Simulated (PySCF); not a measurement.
**Run report: GeF4, excited-state calculation**

The run: excited-state calculation of GeF4, SMILES [F][Ge]([F])([F])[F]. Method and program: TDDFT BP86/6-311++G** Ge:def2-SVP, vertical, IEF-PCM dimethylsulfoxide (non-equilibrium linear response), core orbitals frozen in the response (PySCF 2.14.0).

The geometry comes from this level: GFN1-xTB.

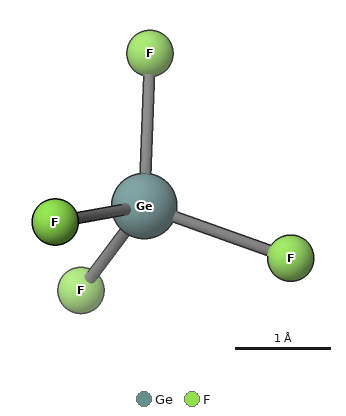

**Figure 1.** The structure as given in the input (ball-and-stick view, seen at a tilt). Sticks mark near contacts. Bond lengths as drawn: F–Ge 1.67 Å.

## Results in brief

```json
{"quantity": "outcome", "value": "converged"}
{"quantity": "total energy", "value": "−2476.626987 hartree"}
{"quantity": "HOMO", "value": "−10.72 eV"}
{"quantity": "LUMO", "value": "−2.85 eV"}
{"quantity": "dipole moment", "value": "0.00 D"}
{"quantity": "mean polarisability", "value": "27.98 a.u."}
{"quantity": "lowest singlet excitation", "value": "8.01 eV"}
{"quantity": "hardware", "value": "1 CPU thread, shared host"}
{"quantity": "wall time", "value": "6.3 s"}
{"quantity": "peak memory", "value": "0.5 GiB"}
```

## Remarks

Spin–orbit coupling is left out, which matters for the heavy atoms.

## Input
```
{"job": {"kind": "uv", "xc": "BP86", "basis": {"default": "6-311++G**", "Ge": "def2-SVP"}, "nstates": 10, "ntriplets": 2, "tda": false, "solvent": "dimethylsulfoxide", "scf": {"damp": 0.3}}, "charge": 0, "multiplicity": 1}
Ge     0.000132     0.000085    -0.000042
F     -0.876071    -1.087143    -0.908272
F     -0.900255     1.382230     0.232048
F      1.409970     0.383414    -0.800628
F      0.366223    -0.678586     1.476894
```

The first line tells a small driver script what to run in PySCF; the rest is the geometry in Å.

Command:
```bash
OMP_NUM_THREADS=1 python <driver script> task.json out
```

## What the program printed
```
damping 0.30 in the first 6 cycles
final grid: 59456 points
cycle   1  E = -2476.3917292912  dE =  1.319e-01  |g| = 1.272e+00  |ddm| = 2.584e+00
cycle   2  E = -2476.3626117429  dE =  2.912e-02  |g| = 1.395e+00  |ddm| = 1.848e+00
cycle   3  E = -2476.3433379469  dE =  1.927e-02  |g| = 1.460e+00  |ddm| = 1.749e+00
cycle   4  E = -2476.2907397943  dE =  5.260e-02  |g| = 1.556e+00  |ddm| = 1.827e+00
cycle   5  E = -2476.2692282673  dE =  2.151e-02  |g| = 1.638e+00  |ddm| = 1.913e+00
cycle   6  E = -2475.0656881816  dE =  1.204e+00  |g| = 3.266e+00  |ddm| = 3.117e+00
cycle   7  E = -2472.7975744410  dE =  2.268e+00  |g| = 5.570e+00  |ddm| = 4.585e+00
cycle   8  E = -2476.5701657113  dE = -3.773e+00  |g| = 5.670e-01  |ddm| = 2.207e+00
cycle   9  E = -2476.6240787270  dE = -5.391e-02  |g| = 1.716e-01  |ddm| = 5.206e-01
cycle  10  E = -2476.6268465852  dE = -2.768e-03  |g| = 3.111e-02  |ddm| = 6.219e-02
cycle  11  E = -2476.6269808603  dE = -1.343e-04  |g| = 6.382e-03  |ddm| = 4.000e-02
cycle  12  E = -2476.6269855931  dE = -4.733e-06  |g| = 2.603e-03  |ddm| = 5.006e-03
cycle  13  E = -2476.6269865515  dE = -9.584e-07  |g| = 5.503e-04  |ddm| = 1.463e-03
cycle  14  E = -2476.6269865949  dE = -4.345e-08  |g| = 6.207e-05  |ddm| = 2.719e-04
cycle  15  E = -2476.6269865956  dE = -6.944e-10  |g| = 3.202e-06  |ddm| = 7.251e-05
converged SCF energy = -2476.6269865956

Static polarisability (au): isotropic 27.985, principal 27.977 27.985 27.992

Singlet excitations
state   eV       nm        f      main configurations
  1   8.0092    154.8   0.00000   H->L 1.00
  2   8.0099    154.8   0.00000   H-1->L 0.99
  3   8.0106    154.8   0.00000   H-2->L 0.99
  4   8.6818    142.8   0.00001   H-6->L 1.00
  5   8.6822    142.8   0.00001   H-7->L 1.00
  6   8.7380    141.9   0.11615   H-3->L 0.81, H-4->L 0.16
  7   8.7385    141.9   0.11628   H-4->L 0.79, H-3->L 0.16
  8   8.7394    141.9   0.11635   H-5->L 0.95
  9  10.7361    115.5   0.02636   H-8->L 0.88
 10  10.7364    115.5   0.02637   H-9->L 0.86

Triplet excitations (Tamm-Dancoff, eV): 7.6707 7.6711
```

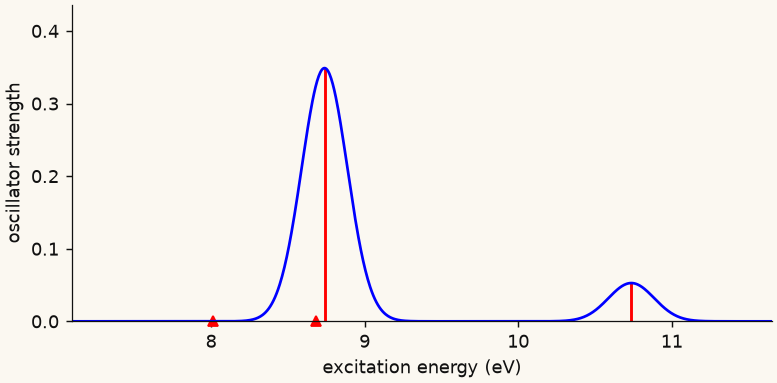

**Figure 2.** Computed excitations as sticks (degenerate states added up, dark ones marked on the axis), with a Gaussian envelope of 0.35 eV full width at half maximum, scaled to the tallest. Of the 10 states the lowest lies at 8.01 eV (f = 0.000); the strongest line is at 8.74 eV, or 142 nm (f = 0.349, summed over 3 states that lie within 0.004 eV).

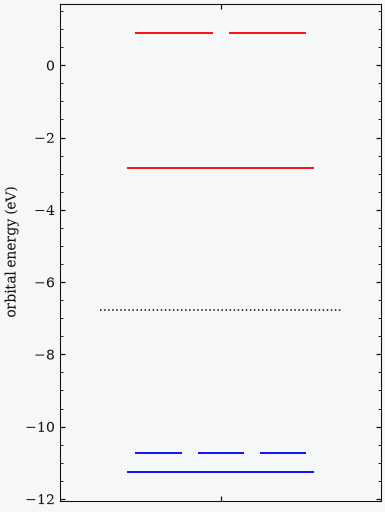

**Figure 3.** Orbital energies near the frontier; the dotted line parts filled from empty levels, and levels within 0.02 eV of each other stand side by side. Highest filled −10.72 eV, lowest empty −2.85 eV, 7.87 eV apart.

Hardware: one thread of Intel Xeon 6975P-C. The machine was shared with other jobs.
